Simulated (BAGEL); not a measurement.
# One shape, several levels: C2H4O (acetaldehyde)

Aim: a comparison of 4 runs (B3LYP/6-31G*, B3LYP/def2-SVPD, PBE0/def2-SVPD, RI-MP2/def2-SVPD) of C2H4O (acetaldehyde). 

The results are computed with BAGEL 1.2.2.

## Step 1: Starting point

The species is C2H4O (7 atoms), meant as a singlet with charge 0. As SMILES, `CC=O`. The shape is that of a PBE0-D4/def2-TZVP optimisation.

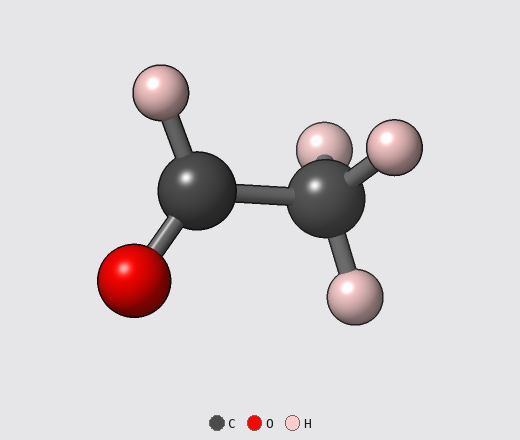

The structure, seen from a chosen angle (carbon dark grey, oxygen red, hydrogen pink).

## Step 2: A single-point energy at B3LYP/6-31G(d) (density fitting with cc-pvqz-jkfit, spherical functions) (run 1)

File input.json:

```json
{ "bagel" : [

{
  "title" : "molecule",
  "basis" : "6-31gs.json",
  "df_basis" : "cc-pvqz-jkfit",
  "angstrom" : "true",
  "geometry" : [
    { "atom" : "C", "xyz" : [      -0.499870,       0.318980,      -0.256180 ] },
    { "atom" : "C", "xyz" : [       0.667960,      -0.423170,       0.307880 ] },
    { "atom" : "O", "xyz" : [       1.559240,      -0.892950,      -0.343730 ] },
    { "atom" : "H", "xyz" : [      -1.426940,      -0.181110,       0.041630 ] },
    { "atom" : "H", "xyz" : [      -0.436060,       0.378160,      -1.341720 ] },
    { "atom" : "H", "xyz" : [      -0.535360,       1.324010,       0.176110 ] },
    { "atom" : "H", "xyz" : [       0.671030,      -0.523920,       1.416030 ] }
  ]
},

{
  "title" : "ks",
  "xc_func" : "b3lyp",
  "charge" : 0
},

{
  "title" : "print",
  "file" : "orbitals.molden",
  "orbitals" : "true"
}

]}
```

The basis set 6-31G* is read from a file made from the Basis Set Exchange's data (not shown).

Command:

```console
$ BAGEL_NUM_THREADS=1 BAGEL input.json > input.out
```

What it wrote:

```text
* using 1 threads per process

  ===============================================================
  ===============================================================

  *** Geometry ***

  { "atom" : "C", "xyz" : [     -0.944617,      0.602785,     -0.484110 ] },
  { "atom" : "C", "xyz" : [      1.262261,     -0.799675,      0.581809 ] },
  { "atom" : "O", "xyz" : [      2.946537,     -1.687431,     -0.649556 ] },
  { "atom" : "H", "xyz" : [     -2.696526,     -0.342248,      0.078669 ] },
  { "atom" : "H", "xyz" : [     -0.824034,      0.714619,     -2.535483 ] },
  { "atom" : "H", "xyz" : [     -1.011684,      2.502016,      0.332800 ] },
  { "atom" : "H", "xyz" : [      1.268063,     -0.990065,      2.675909 ] },

  Number of auxiliary basis functions:      522

  Since a DF basis is specified, we compute 2- and 3-index integrals:
    o Being stored without compression. Storage requirement is 0.010 GB

  Number of basis functions:       50
  Number of electrons      :       24

    * METHOD: MOLECULE                             0.19

  *** Kohn-Sham DFT ***

    * Removing 12021 points whose weight is below 1.00e-10
    * Grid points: 92321

  === Nuclear Repulsion ===
    69.9981840629

       - DIIS with orbital gradients will be used.

  === KS iteration (b3lyp / 6-31gs.json) ===
      0       -128.57466094          0.17287300           0.15
      1       -112.13003739          0.21388417           0.14
      2       -121.43326171          0.25202760           0.14
      3       -140.51258416          0.17684423           0.14
      4       -149.70964621          0.14287906           0.14
      5       -151.26167771          0.10780139           0.14
      6       -151.84463824          0.09776980           0.14
      7       -140.68625805          0.18121409           0.14
      8       -153.56614079          0.03608087           0.14
      9       -153.77207301          0.01990179           0.14
     10       -153.82356721          0.00426425           0.14
     11       -153.82597125          0.00210986           0.14
     12       -153.82680931          0.00046051           0.14
     13       -153.82684249          0.00003997           0.14
     14       -153.82684273          0.00000616           0.14
     15       -153.82684274          0.00000160           0.14
     16       -153.82684274          0.00000065           0.13
     17       -153.82684274          0.00000018           0.14
     18       -153.82684274          0.00000003           0.14
     19       -153.82684274          0.00000002           0.14
     20       -153.82684274          0.00000000           0.14
    * SCF iteration converged.

    * Permanent dipole moment:
           (    0.831516,    -0.457889,    -0.388252) a.u.

    * METHOD: KS                                   3.21

    * METHOD: PRINT                                0.00

  ===============================================================
```

It took 3.6 s on 1 thread of Arm Neoverse V2, shared host; peak memory 0.23 GiB.

## Step 3: A single-point energy at B3LYP/def2-SVPD (density fitting with cc-pvqz-jkfit) (run 2)

File calc.json:

```json
{ "bagel" : [

{
  "title" : "molecule",
  "basis" : "def2-svpd.json",
  "df_basis" : "cc-pvqz-jkfit",
  "angstrom" : "true",
  "geometry" : [
    { "atom" : "C", "xyz" : [   -0.499870,    0.318980,   -0.256180 ] },
    { "atom" : "C", "xyz" : [    0.667960,   -0.423170,    0.307880 ] },
    { "atom" : "O", "xyz" : [    1.559240,   -0.892950,   -0.343730 ] },
    { "atom" : "H", "xyz" : [   -1.426940,   -0.181110,    0.041630 ] },
    { "atom" : "H", "xyz" : [   -0.436060,    0.378160,   -1.341720 ] },
    { "atom" : "H", "xyz" : [   -0.535360,    1.324010,    0.176110 ] },
    { "atom" : "H", "xyz" : [    0.671030,   -0.523920,    1.416030 ] }
  ]
},
{
  "title" : "ks",
  "xc_func" : "b3lyp"
},
{
  "title" : "print",
  "file" : "orbitals.molden",
  "orbitals" : "true"
}

]}
```

The basis set def2-SVPD is read from a file made from the Basis Set Exchange's data (not shown).

Command:

```console
$ BAGEL_NUM_THREADS=1 BAGEL calc.json > calc.out
```

What it wrote:

```text
* using 1 threads per process

  ===============================================================
  ===============================================================

  *** Geometry ***

  { "atom" : "C", "xyz" : [     -0.944617,      0.602785,     -0.484110 ] },
  { "atom" : "C", "xyz" : [      1.262261,     -0.799675,      0.581809 ] },
  { "atom" : "O", "xyz" : [      2.946537,     -1.687431,     -0.649556 ] },
  { "atom" : "H", "xyz" : [     -2.696526,     -0.342248,      0.078669 ] },
  { "atom" : "H", "xyz" : [     -0.824034,      0.714619,     -2.535483 ] },
  { "atom" : "H", "xyz" : [     -1.011684,      2.502016,      0.332800 ] },
  { "atom" : "H", "xyz" : [      1.268063,     -0.990065,      2.675909 ] },

  Number of auxiliary basis functions:      522

  Since a DF basis is specified, we compute 2- and 3-index integrals:
    o Being stored without compression. Storage requirement is 0.038 GB

  Number of basis functions:       95
  Number of electrons      :       24

    * METHOD: MOLECULE                             0.22

  *** Kohn-Sham DFT ***

    * Removing 12021 points whose weight is below 1.00e-10
    * Grid points: 92321

  === Nuclear Repulsion ===
    69.9981840629

       - DIIS with orbital gradients will be used.

  === KS iteration (b3lyp / def2-svpd.json) ===
      0       -126.79968066          0.11347600           0.27
      1       -112.22226447          0.15786084           0.26
      2       -120.74107838          0.16334311           0.25
      3       -150.21351469          0.09474654           0.26
      4       -153.48941455          0.02406303           0.25
      5       -153.33983007          0.03324389           0.26
      6       -153.60975915          0.01757308           0.25
      7       -153.72034298          0.00499773           0.25
      8       -153.72985533          0.00050601           0.25
      9       -153.72993916          0.00014666           0.26
     10       -153.72994623          0.00001718           0.25
     11       -153.72994632          0.00001114           0.26
     12       -153.72994637          0.00000080           0.25
     13       -153.72994637          0.00000026           0.25
     14       -153.72994637          0.00000007           0.26
     15       -153.72994637          0.00000002           0.26
     16       -153.72994637          0.00000001           0.26
     17       -153.72994637          0.00000000           0.26
    * SCF iteration converged.

    * Permanent dipole moment:
           (    0.926412,    -0.509376,    -0.441233) a.u.

    * METHOD: KS                                   5.02

    * METHOD: PRINT                                0.01

  ===============================================================
```

It took 5.7 s on 1 thread of Arm Neoverse V2, shared host; peak memory 0.41 GiB.

Run 3 isn't shown in full; the table further down has it.

## Step 4: A single-point energy at RI-MP2/def2-SVPD (density fitting with cc-pvqz-jkfit) (run 4)

Changes to input.json since step 2:

```diff
@@ -4,3 +4,3 @@
   "title" : "molecule",
-  "basis" : "6-31gs.json",
+  "basis" : "def2-svpd.json",
   "df_basis" : "cc-pvqz-jkfit",
@@ -18,13 +18,5 @@
 
-{
-  "title" : "ks",
-  "xc_func" : "b3lyp",
-  "charge" : 0
-},
+{ "title" : "hf" },
 
-{
-  "title" : "print",
-  "file" : "orbitals.molden",
-  "orbitals" : "true"
-}
+{ "title" : "mp2", "ncore" : 3 }
```

The basis set def2-SVPD is read from a file made from the Basis Set Exchange's data (not shown).

Command:

```console
$ BAGEL_NUM_THREADS=1 BAGEL input.json > input.out
```

What it wrote:

```text
* using 1 threads per process

  ===============================================================
  ===============================================================

  *** Geometry ***

  { "atom" : "C", "xyz" : [     -0.944617,      0.602785,     -0.484110 ] },
  { "atom" : "C", "xyz" : [      1.262261,     -0.799675,      0.581809 ] },
  { "atom" : "O", "xyz" : [      2.946537,     -1.687431,     -0.649556 ] },
  { "atom" : "H", "xyz" : [     -2.696526,     -0.342248,      0.078669 ] },
  { "atom" : "H", "xyz" : [     -0.824034,      0.714619,     -2.535483 ] },
  { "atom" : "H", "xyz" : [     -1.011684,      2.502016,      0.332800 ] },
  { "atom" : "H", "xyz" : [      1.268063,     -0.990065,      2.675909 ] },

  Number of auxiliary basis functions:      522

  Since a DF basis is specified, we compute 2- and 3-index integrals:
    o Being stored without compression. Storage requirement is 0.038 GB

  Number of basis functions:       95
  Number of electrons      :       24

    * METHOD: MOLECULE                             0.22

  *** RHF ***

  === Nuclear Repulsion ===
    69.9981840629

      * DIIS with orbital gradients will be used.

  === RHF iteration (def2-svpd.json) ===
      0       -152.59962230          0.02016815           0.04
      1       -152.71431910          0.01585788           0.05
      2       -152.80710580          0.00253758           0.04
      3       -152.81003465          0.00093134           0.05
      4       -152.81049378          0.00021299           0.05
      5       -152.81054914          0.00007303           0.05
      6       -152.81055675          0.00002170           0.05
      7       -152.81055733          0.00000660           0.05
      8       -152.81055736          0.00000141           0.05
      9       -152.81055736          0.00000042           0.05
     10       -152.81055736          0.00000020           0.05
     11       -152.81055736          0.00000006           0.05
     12       -152.81055736          0.00000002           0.04
     13       -152.81055736          0.00000001           0.05
    * SCF iteration converged.

    * Permanent dipole moment:
           (    1.024979,    -0.559471,    -0.534109) a.u.

    * METHOD: HF                                   0.77

  *** RHF ***

  === Nuclear Repulsion ===
    69.9981840629

      * DIIS with orbital gradients will be used.

  === RHF iteration (def2-svpd.json) ===
      0       -152.81055736          0.00000000           0.05
    * SCF iteration converged.

    * Permanent dipole moment:
           (    1.024979,    -0.559471,    -0.534109) a.u.

  === DF-MP2 calculation ===

    * freezing 3 orbitals
    * 3-index integral transformation done
    * assembly done

      MP2 correlation energy:   -0.4752479790      0.04

      MP2 total energy:       -153.2858053417

    * METHOD: MP2                                  0.14

  ===============================================================
```

Wall time 1.3 s (1 thread of Arm Neoverse V2, shared host).

## Step 5: The series

| run | level | frozen core orbitals | energy (Eh) | dipole moment (D) | HOMO energy (eV) | LUMO energy (eV) | wall time |
| --- | --- | --- | --- | --- | --- | --- | --- |
| 1 | B3LYP/6-31G* (density fitting with cc-pvqz-jkfit, spherical functions) | – | -153.826843 | 2.61 | -6.91 | -0.48 | 3.6 s |
| 2 | B3LYP/def2-SVPD (density fitting with cc-pvqz-jkfit) | – | -153.729946 | 2.91 | -7.36 | -1.08 | 5.7 s |
| 3 | PBE0/def2-SVPD (density fitting with cc-pvqz-jkfit) | – | -153.548583 | 2.91 | -7.58 | -0.78 | 5.1 s |
| 4 | RI-MP2/def2-SVPD (density fitting with cc-pvqz-jkfit) | 3 | -153.285805 | – | – | – | 1.3 s |

## Step 6: What came out

| quantity | value |
| --- | --- |
| run 4: total energy | -153.28581 Eh |
| run 4: correlation energy (3 core orbitals frozen) | -475.2 mEh |

In words: Over runs 1, 2, 3 the dipole moment (its size) runs from 2.61 D (B3LYP/6-31G*) to 2.91 D (PBE0/def2-SVPD). The two ends differ in method and basis. Over runs 1, 2, 3 the HOMO–LUMO gap runs from 6.28 eV (B3LYP/def2-SVPD) to 6.80 eV (PBE0/def2-SVPD). Totals of different functionals can't be ranked against each other. All runs together took 16 s, the longest 5.7 s.
